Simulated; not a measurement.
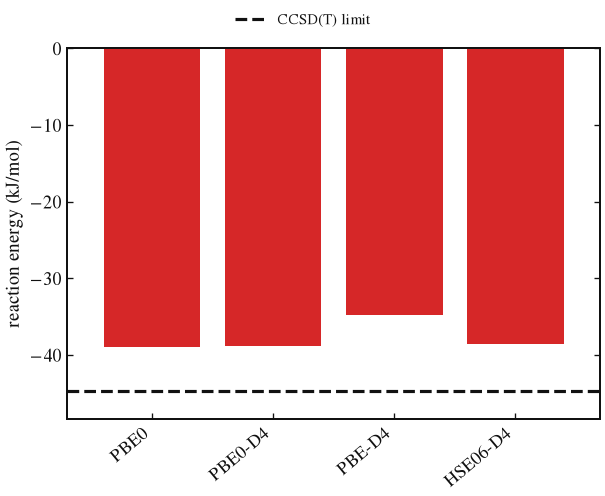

Electronic reaction energy of CH₈AlB₂N (BC[N](B)[AlH2]) + C₃H₈ (CCC) → C₄H₁₁B (BCC(C)C) + AlBNH₅ (B[NH][AlH2]) (SMILES in brackets) at several levels (functionals in def2-TZVPP unless a basis is named), isolated molecules at PBE0-D4 triple-zeta geometries, minima by their frequencies, no zero-point or thermal terms. The line is frozen-core CCSD(T) at the basis limit (MP2 extrapolated from triple and quadruple zeta, plus CCSD(T) less MP2 in a smaller set). No dispersion term is added to PBE0.

### Which level comes closest to the line (CCSD(T) limit), and which misses most?

Closest PBE0 (−39.0 kJ/mol), against −44.8 kJ/mol; farthest PBE-D4 (−34.8 kJ/mol).

### What range do the values span, the line included?

From −44.8 kJ/mol (CCSD(T) limit) to −34.8 kJ/mol (PBE-D4).

Note: one conformer of each flexible molecule.
